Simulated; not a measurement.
# Molecular dynamics, with input and output: CH₅Ga (part 1 of 3)

- system: CH₅Ga
- method: RKS B3LYP-D4/def2-SVP

It belongs to a series of runs on one base structure; here: dynamics from the highest image of the converged band.

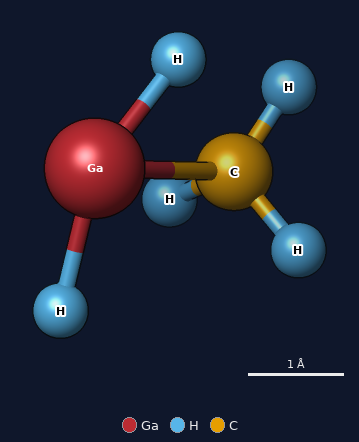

**Figure 1.** The starting structure (ball-and-stick view, seen at a tilt). Sticks mark near contacts.

## Input
```yaml
crystal:
  periodic: [false, false, false]
  atoms:
    - { symbol: Ga, position_ang: [-0.278222, 0.033843, 0.60655] }
    - { symbol: H, position_ang: [0.882059, 0.360491, 1.579998] }
    - { symbol: C, position_ang: [2.04635, 0.017291, 0.188378] }
    - { symbol: H, position_ang: [2.207333, -1.012684, -0.166484] }
    - { symbol: H, position_ang: [2.130147, 0.737062, -0.640983] }
    - { symbol: H, position_ang: [2.767233, 0.262576, 0.979692] }
    - { symbol: H, position_ang: [-0.544798, -0.398677, -0.869952] }
basis:
  gaussian: { orbitals: def2-SVP }
hamiltonian:
  xc: b3lyp
  dispersion: d4
md:
  timestep: 0.5
  n_steps: 200
  ensemble: nve
  temperature: 100.0
  initial_velocities: maxwell_boltzmann
  seed: 11026
```

Command:
```bash
dft run input.yaml --threads 1 --pin off --max-ram 2048MiB --backend cpu --events-out ev --progress --plain --runs-dir out
```

## What the program printed
```
Engine: dft, aarch64-unknown-linux-gnu
Functional definition: B3LYP
  parameter a0 = 0.2
  parameter ax = 0.72
  parameter ac = 0.81
  exchange = (1 - a0 - ax)*slater_x + ax*b88_x + a0*exact_x
  correlation = (1 - ac)*vwn_rpa_c + ac*lyp_c
776 factors; integrals over basis functions are off by at most 3.7e-4 eV
mean field evaluation 1: about -53477.7140 eV, gradient 5.9e1 eV
mean field evaluation 2: about -53444.5597 eV, gradient 1.1e2 eV
mean field evaluation 4: about -53486.9751 eV, gradient 8.9e0 eV
mean field evaluation 8: about -53487.3275 eV, gradient 2.1e-1 eV
mean field -53487.32770665 eV, -1965.6230382067 hartree, gradient 2.1e-5 eV, S^2 0.000000; 0 other end points of the search recorded, 0 dependent functions left out
the calculation of the forces begins
reference -53487.32791872 eV, -1965.6230460001 hartree; 21, 21 occupied and 50, 50 virtual orbitals, 776 factors
md step     0: t =     0.00 fs  T =   100.0 K  F+E_penalty+E_count = -53487.48084325 eV  E_kin = 0.064630 eV  conserved = -53487.41621325 eV  (25 SCF iters)
these checks for a lower state are left out or cut short: starts, cluster_reference, orbital_swaps, neighbouring_geometries, increment
776 factors; integrals over basis functions are off by at most 3.8e-4 eV
mean field evaluation 16: about -53487.3218 eV, gradient 5.3e-1 eV
mean field -53487.32563713 eV, -1965.6229621529 hartree, gradient 5.0e-5 eV, S^2 0.000000; 0 other end points of the search recorded, 0 dependent functions left out
the calculation of the forces begins
reference -53487.32584924 eV, -1965.6229699481 hartree; 21, 21 occupied and 50, 50 virtual orbitals, 776 factors
md step     1: t =     0.50 fs  T =    96.8 K  F+E_penalty+E_count = -53487.47876473 eV  E_kin = 0.062591 eV  conserved = -53487.41617366 eV  (27 SCF iters)
[... from here on the SCF iterations and repeated set-up lines of each step are left out, up to the last step ...]
md step     2: t =     1.00 fs  T =    88.2 K  F+E_penalty+E_count = -53487.47308227 eV  E_kin = 0.057000 eV  conserved = -53487.41608225 eV  (24 SCF iters)
md step     3: t =     1.50 fs  T =    76.2 K  F+E_penalty+E_count = -53487.46521251 eV  E_kin = 0.049246 eV  conserved = -53487.41596637 eV  (24 SCF iters)
md step     4: t =     2.00 fs  T =    63.6 K  F+E_penalty+E_count = -53487.45697198 eV  E_kin = 0.041116 eV  conserved = -53487.41585553 eV  (23 SCF iters)
md step     5: t =     2.50 fs  T =    53.1 K  F+E_penalty+E_count = -53487.45011132 eV  E_kin = 0.034337 eV  conserved = -53487.41577425 eV  (25 SCF iters)
md step     6: t =     3.00 fs  T =    46.7 K  F+E_penalty+E_count = -53487.44591690 eV  E_kin = 0.030178 eV  conserved = -53487.41573920 eV  (25 SCF iters)
md step     7: t =     3.50 fs  T =    45.2 K  F+E_penalty+E_count = -53487.44494487 eV  E_kin = 0.029189 eV  conserved = -53487.41575630 eV  (24 SCF iters)
md step     8: t =     4.00 fs  T =    48.1 K  F+E_penalty+E_count = -53487.44692787 eV  E_kin = 0.031108 eV  conserved = -53487.41581968 eV  (24 SCF iters)
md step     9: t =     4.50 fs  T =    54.1 K  F+E_penalty+E_count = -53487.45087007 eV  E_kin = 0.034957 eV  conserved = -53487.41591266 eV  (25 SCF iters)
md step    10: t =     5.00 fs  T =    60.8 K  F+E_penalty+E_count = -53487.45531852 eV  E_kin = 0.039309 eV  conserved = -53487.41600959 eV  (24 SCF iters)
md step    11: t =     5.50 fs  T =    66.1 K  F+E_penalty+E_count = -53487.45876998 eV  E_kin = 0.042688 eV  conserved = -53487.41608185 eV  (25 SCF iters)
md step    12: t =     6.00 fs  T =    68.1 K  F+E_penalty+E_count = -53487.46012124 eV  E_kin = 0.044016 eV  conserved = -53487.41610537 eV  (25 SCF iters)
md step    13: t =     6.50 fs  T =    66.5 K  F+E_penalty+E_count = -53487.45903445 eV  E_kin = 0.042963 eV  conserved = -53487.41607138 eV  (25 SCF iters)
md step    14: t =     7.00 fs  T =    62.0 K  F+E_penalty+E_count = -53487.45606714 eV  E_kin = 0.040076 eV  conserved = -53487.41599160 eV  (25 SCF iters)
md step    15: t =     7.50 fs  T =    56.6 K  F+E_penalty+E_count = -53487.45247662 eV  E_kin = 0.036579 eV  conserved = -53487.41589777 eV  (26 SCF iters)
md step    16: t =     8.00 fs  T =    52.4 K  F+E_penalty+E_count = -53487.44972435 eV  E_kin = 0.033895 eV  conserved = -53487.41582958 eV  (24 SCF iters)
md step    17: t =     8.50 fs  T =    51.1 K  F+E_penalty+E_count = -53487.44886568 eV  E_kin = 0.033049 eV  conserved = -53487.41581631 eV  (24 SCF iters)
md step    18: t =     9.00 fs  T =    53.0 K  F+E_penalty+E_count = -53487.45010097 eV  E_kin = 0.034238 eV  conserved = -53487.41586290 eV  (24 SCF iters)
md step    19: t =     9.50 fs  T =    56.9 K  F+E_penalty+E_count = -53487.45270503 eV  E_kin = 0.036758 eV  conserved = -53487.41594697 eV  (25 SCF iters)
md step    20: t =    10.00 fs  T =    60.9 K  F+E_penalty+E_count = -53487.45536792 eV  E_kin = 0.039337 eV  conserved = -53487.41603061 eV  (26 SCF iters)
md step    21: t =    10.50 fs  T =    63.0 K  F+E_penalty+E_count = -53487.45677070 eV  E_kin = 0.040691 eV  conserved = -53487.41607930 eV  (24 SCF iters)
md step    22: t =    11.00 fs  T =    62.0 K  F+E_penalty+E_count = -53487.45612385 eV  E_kin = 0.040049 eV  conserved = -53487.41607501 eV  (25 SCF iters)
md step    23: t =    11.50 fs  T =    57.9 K  F+E_penalty+E_count = -53487.45345862 eV  E_kin = 0.037439 eV  conserved = -53487.41602002 eV  (24 SCF iters)
md step    24: t =    12.00 fs  T =    52.1 K  F+E_penalty+E_count = -53487.44960280 eV  E_kin = 0.033670 eV  conserved = -53487.41593275 eV  (24 SCF iters)
md step    25: t =    12.50 fs  T =    46.5 K  F+E_penalty+E_count = -53487.44590302 eV  E_kin = 0.030064 eV  conserved = -53487.41583894 eV  (25 SCF iters)
md step    26: t =    13.00 fs  T =    43.4 K  F+E_penalty+E_count = -53487.44382328 eV  E_kin = 0.028060 eV  conserved = -53487.41576359 eV  (25 SCF iters)
md step    27: t =    13.50 fs  T =    44.6 K  F+E_penalty+E_count = -53487.44454774 eV  E_kin = 0.028822 eV  conserved = -53487.41572529 eV  (24 SCF iters)
md step    28: t =    14.00 fs  T =    51.0 K  F+E_penalty+E_count = -53487.44868242 eV  E_kin = 0.032950 eV  conserved = -53487.41573291 eV  (24 SCF iters)
md step    29: t =    14.50 fs  T =    62.4 K  F+E_penalty+E_count = -53487.45611040 eV  E_kin = 0.040326 eV  conserved = -53487.41578436 eV  (25 SCF iters)
md step    30: t =    15.00 fs  T =    77.6 K  F+E_penalty+E_count = -53487.46602399 eV  E_kin = 0.050157 eV  conserved = -53487.41586711 eV  (24 SCF iters)
md step    31: t =    15.50 fs  T =    94.6 K  F+E_penalty+E_count = -53487.47713046 eV  E_kin = 0.061172 eV  conserved = -53487.41595870 eV  (27 SCF iters)
md step    32: t =    16.00 fs  T =   111.4 K  F+E_penalty+E_count = -53487.48800973 eV  E_kin = 0.071979 eV  conserved = -53487.41603093 eV  (27 SCF iters)
md step    33: t =    16.50 fs  T =   126.1 K  F+E_penalty+E_count = -53487.49756296 eV  E_kin = 0.081508 eV  conserved = -53487.41605531 eV  (27 SCF iters)
md step    34: t =    17.00 fs  T =   138.4 K  F+E_penalty+E_count = -53487.50545569 eV  E_kin = 0.089443 eV  conserved = -53487.41601251 eV  (27 SCF iters)
md step    35: t =    17.50 fs  T =   149.3 K  F+E_penalty+E_count = -53487.51241537 eV  E_kin = 0.096515 eV  conserved = -53487.41590006 eV  (27 SCF iters)
md step    36: t =    18.00 fs  T =   161.7 K  F+E_penalty+E_count = -53487.52024961 eV  E_kin = 0.104510 eV  conserved = -53487.41573940 eV  (27 SCF iters)
md step    37: t =    18.50 fs  T =   179.4 K  F+E_penalty+E_count = -53487.53150550 eV  E_kin = 0.115934 eV  conserved = -53487.41557147 eV  (27 SCF iters)
md step    38: t =    19.00 fs  T =   206.4 K  F+E_penalty+E_count = -53487.54883573 eV  E_kin = 0.133393 eV  conserved = -53487.41544233 eV  (27 SCF iters)
md step    39: t =    19.50 fs  T =   245.9 K  F+E_penalty+E_count = -53487.57428935 eV  E_kin = 0.158904 eV  conserved = -53487.41538493 eV  (25 SCF iters)
md step    40: t =    20.00 fs  T =   299.3 K  F+E_penalty+E_count = -53487.60881333 eV  E_kin = 0.193408 eV  conserved = -53487.41540487 eV  (25 SCF iters)
md step    41: t =    20.50 fs  T =   366.2 K  F+E_penalty+E_count = -53487.65217343 eV  E_kin = 0.236693 eV  conserved = -53487.41548000 eV  (27 SCF iters)
md step    42: t =    21.00 fs  T =   445.2 K  F+E_penalty+E_count = -53487.70329967 eV  E_kin = 0.287726 eV  conserved = -53487.41557349 eV  (25 SCF iters, 3 dispersion substeps)
md step    43: t =    21.50 fs  T =   534.1 K  F+E_penalty+E_count = -53487.76086450 eV  E_kin = 0.345214 eV  conserved = -53487.41565088 eV  (26 SCF iters, 3 dispersion substeps)
md step    44: t =    22.00 fs  T =   631.5 K  F+E_penalty+E_count = -53487.82382974 eV  E_kin = 0.408137 eV  conserved = -53487.41569319 eV  (25 SCF iters, 3 dispersion substeps)
md step    45: t =    22.50 fs  T =   736.6 K  F+E_penalty+E_count = -53487.89176227 eV  E_kin = 0.476062 eV  conserved = -53487.41570062 eV  (24 SCF iters, 3 dispersion substeps)
md step    46: t =    23.00 fs  T =   849.7 K  F+E_penalty+E_count = -53487.96485544 eV  E_kin = 0.549167 eV  conserved = -53487.41568835 eV  (25 SCF iters, 3 dispersion substeps)
md step    47: t =    23.50 fs  T =   971.7 K  F+E_penalty+E_count = -53488.04371049 eV  E_kin = 0.628032 eV  conserved = -53487.41567872 eV  (24 SCF iters, 3 dispersion substeps)
md step    48: t =    24.00 fs  T =  1103.7 K  F+E_penalty+E_count = -53488.12898568 eV  E_kin = 0.713290 eV  conserved = -53487.41569526 eV  (29 SCF iters, 3 dispersion substeps)
md step    49: t =    24.50 fs  T =  1246.0 K  F+E_penalty+E_count = -53488.22101991 eV  E_kin = 0.805264 eV  conserved = -53487.41575587 eV  (29 SCF iters, 3 dispersion substeps)
md step    50: t =    25.00 fs  T =  1398.2 K  F+E_penalty+E_count = -53488.31953488 eV  E_kin = 0.903666 eV  conserved = -53487.41586910 eV  (28 SCF iters, 3 dispersion substeps)
md step    51: t =    25.50 fs  T =  1558.8 K  F+E_penalty+E_count = -53488.42347319 eV  E_kin = 1.007439 eV  conserved = -53487.41603457 eV  (25 SCF iters, 3 dispersion substeps)
md step    52: t =    26.00 fs  T =  1724.8 K  F+E_penalty+E_count = -53488.53098522 eV  E_kin = 1.114743 eV  conserved = -53487.41624255 eV  (25 SCF iters, 3 dispersion substeps)
md step    53: t =    26.50 fs  T =  1892.5 K  F+E_penalty+E_count = -53488.63957148 eV  E_kin = 1.223102 eV  conserved = -53487.41646991 eV  (25 SCF iters, 3 dispersion substeps)
md step    54: t =    27.00 fs  T =  2057.4 K  F+E_penalty+E_count = -53488.74638262 eV  E_kin = 1.329690 eV  conserved = -53487.41669269 eV  (25 SCF iters, 3 dispersion substeps)
md step    55: t =    27.50 fs  T =  2215.2 K  F+E_penalty+E_count = -53488.84859906 eV  E_kin = 1.431716 eV  conserved = -53487.41688349 eV  (25 SCF iters, 3 dispersion substeps)
md step    56: t =    28.00 fs  T =  2362.4 K  F+E_penalty+E_count = -53488.94384020 eV  E_kin = 1.526818 eV  conserved = -53487.41702219 eV  (25 SCF iters, 3 dispersion substeps)
md step    57: t =    28.50 fs  T =  2496.3 K  F+E_penalty+E_count = -53489.03047593 eV  E_kin = 1.613375 eV  conserved = -53487.41710114 eV  (25 SCF iters, 3 dispersion substeps)
md step    58: t =    29.00 fs  T =  2615.9 K  F+E_penalty+E_count = -53489.10775110 eV  E_kin = 1.690624 eV  conserved = -53487.41712688 eV  (25 SCF iters, 3 dispersion substeps)
md step    59: t =    29.50 fs  T =  2720.9 K  F+E_penalty+E_count = -53489.17566987 eV  E_kin = 1.758546 eV  conserved = -53487.41712351 eV  (25 SCF iters, 3 dispersion substeps)
md step    60: t =    30.00 fs  T =  2812.2 K  F+E_penalty+E_count = -53489.23463431 eV  E_kin = 1.817513 eV  conserved = -53487.41712102 eV  (25 SCF iters, 3 dispersion substeps)
md step    61: t =    30.50 fs  T =  2890.1 K  F+E_penalty+E_count = -53489.28498694 eV  E_kin = 1.867844 eV  conserved = -53487.41714263 eV  (25 SCF iters, 3 dispersion substeps)
md step    62: t =    31.00 fs  T =  2954.5 K  F+E_penalty+E_count = -53489.32666437 eV  E_kin = 1.909472 eV  conserved = -53487.41719247 eV  (25 SCF iters, 3 dispersion substeps)
md step    63: t =    31.50 fs  T =  3004.6 K  F+E_penalty+E_count = -53489.35912429 eV  E_kin = 1.941867 eV  conserved = -53487.41725733 eV  (25 SCF iters, 3 dispersion substeps)
md step    64: t =    32.00 fs  T =  3039.2 K  F+E_penalty+E_count = -53489.38155342 eV  E_kin = 1.964241 eV  conserved = -53487.41731285 eV  (23 SCF iters, 3 dispersion substeps)
md step    65: t =    32.50 fs  T =  3057.3 K  F+E_penalty+E_count = -53489.39324774 eV  E_kin = 1.975912 eV  conserved = -53487.41733560 eV  (22 SCF iters, 3 dispersion substeps)
md step    66: t =    33.00 fs  T =  3058.5 K  F+E_penalty+E_count = -53489.39398762 eV  E_kin = 1.976677 eV  conserved = -53487.41731029 eV  (22 SCF iters, 3 dispersion substeps)
md step    67: t =    33.50 fs  T =  3043.5 K  F+E_penalty+E_count = -53489.38425895 eV  E_kin = 1.967019 eV  conserved = -53487.41723990 eV  (24 SCF iters, 3 dispersion substeps)
md step    68: t =    34.00 fs  T =  3014.2 K  F+E_penalty+E_count = -53489.36523904 eV  E_kin = 1.948102 eV  conserved = -53487.41713663 eV  (24 SCF iters, 3 dispersion substeps)
md step    69: t =    34.50 fs  T =  2973.2 K  F+E_penalty+E_count = -53489.33860529 eV  E_kin = 1.921583 eV  conserved = -53487.41702262 eV  (24 SCF iters, 3 dispersion substeps)
md step    70: t =    35.00 fs  T =  2923.2 K  F+E_penalty+E_count = -53489.30621109 eV  E_kin = 1.889292 eV  conserved = -53487.41691945 eV  (22 SCF iters, 3 dispersion substeps)
md step    71: t =    35.50 fs  T =  2866.9 K  F+E_penalty+E_count = -53489.26973740 eV  E_kin = 1.852890 eV  conserved = -53487.41684709 eV  (22 SCF iters, 3 dispersion substeps)
md step    72: t =    36.00 fs  T =  2806.1 K  F+E_penalty+E_count = -53489.23038761 eV  E_kin = 1.813570 eV  conserved = -53487.41681793 eV  (22 SCF iters, 3 dispersion substeps)
md step    73: t =    36.50 fs  T =  2741.5 K  F+E_penalty+E_count = -53489.18869656 eV  E_kin = 1.771862 eV  conserved = -53487.41683415 eV  (22 SCF iters, 3 dispersion substeps)
md step    74: t =    37.00 fs  T =  2673.1 K  F+E_penalty+E_count = -53489.14449635 eV  E_kin = 1.727609 eV  conserved = -53487.41688775 eV  (22 SCF iters, 3 dispersion substeps)
md step    75: t =    37.50 fs  T =  2599.6 K  F+E_penalty+E_count = -53489.09705042 eV  E_kin = 1.680090 eV  conserved = -53487.41696021 eV  (22 SCF iters, 3 dispersion substeps)
md step    76: t =    38.00 fs  T =  2519.5 K  F+E_penalty+E_count = -53489.04535144 eV  E_kin = 1.628327 eV  conserved = -53487.41702413 eV  (22 SCF iters, 3 dispersion substeps)
md step    77: t =    38.50 fs  T =  2431.5 K  F+E_penalty+E_count = -53488.98854132 eV  E_kin = 1.571490 eV  conserved = -53487.41705110 eV  (22 SCF iters, 3 dispersion substeps)
md step    78: t =    39.00 fs  T =  2335.3 K  F+E_penalty+E_count = -53488.92635090 eV  E_kin = 1.509332 eV  conserved = -53487.41701884 eV  (22 SCF iters, 3 dispersion substeps)
md step    79: t =    39.50 fs  T =  2232.0 K  F+E_penalty+E_count = -53488.85943628 eV  E_kin = 1.442516 eV  conserved = -53487.41691987 eV  (23 SCF iters, 3 dispersion substeps)
md step    80: t =    40.00 fs  T =  2124.0 K  F+E_penalty+E_count = -53488.78948430 eV  E_kin = 1.372719 eV  conserved = -53487.41676580 eV  (22 SCF iters, 3 dispersion substeps)
md step    81: t =    40.50 fs  T =  2015.2 K  F+E_penalty+E_count = -53488.71902638 eV  E_kin = 1.302443 eV  conserved = -53487.41658371 eV  (23 SCF iters, 3 dispersion substeps)
md step    82: t =    41.00 fs  T =  1910.3 K  F+E_penalty+E_count = -53488.65102151 eV  E_kin = 1.234616 eV  conserved = -53487.41640573 eV  (23 SCF iters, 3 dispersion substeps)
md step    83: t =    41.50 fs  T =  1813.6 K  F+E_penalty+E_count = -53488.58836967 eV  E_kin = 1.172115 eV  conserved = -53487.41625516 eV  (24 SCF iters, 3 dispersion substeps)
md step    84: t =    42.00 fs  T =  1728.9 K  F+E_penalty+E_count = -53488.53355413 eV  E_kin = 1.117414 eV  conserved = -53487.41613965 eV  (24 SCF iters, 3 dispersion substeps)
md step    85: t =    42.50 fs  T =  1659.4 K  F+E_penalty+E_count = -53488.48853338 eV  E_kin = 1.072483 eV  conserved = -53487.41604999 eV  (22 SCF iters, 3 dispersion substeps)
md step    86: t =    43.00 fs  T =  1607.5 K  F+E_penalty+E_count = -53488.45487742 eV  E_kin = 1.038905 eV  conserved = -53487.41597224 eV  (23 SCF iters, 3 dispersion substeps)
md step    87: t =    43.50 fs  T =  1575.3 K  F+E_penalty+E_count = -53488.43400208 eV  E_kin = 1.018108 eV  conserved = -53487.41589403 eV  (23 SCF iters, 3 dispersion substeps)
md step    88: t =    44.00 fs  T =  1565.1 K  F+E_penalty+E_count = -53488.42735293 eV  E_kin = 1.011537 eV  conserved = -53487.41581567 eV  (23 SCF iters, 3 dispersion substeps)
md step    89: t =    44.50 fs  T =  1579.2 K  F+E_penalty+E_count = -53488.43640846 eV  E_kin = 1.020660 eV  conserved = -53487.41574880 eV  (23 SCF iters, 3 dispersion substeps)
md step    90: t =    45.00 fs  T =  1619.6 K  F+E_penalty+E_count = -53488.46249158 eV  E_kin = 1.046776 eV  conserved = -53487.41571607 eV  (23 SCF iters, 3 dispersion substeps)
md step    91: t =    45.50 fs  T =  1687.6 K  F+E_penalty+E_count = -53488.50643307 eV  E_kin = 1.090694 eV  conserved = -53487.41573945 eV  (23 SCF iters, 3 dispersion substeps)
```

The B3LYP-D4/def2-SVP dynamics run behind this (7 atoms in its input) took 6.9 min on one thread of Arm Neoverse V1, with a peak memory of 0.13 GiB. The host was shared with other jobs. The program was a development build.
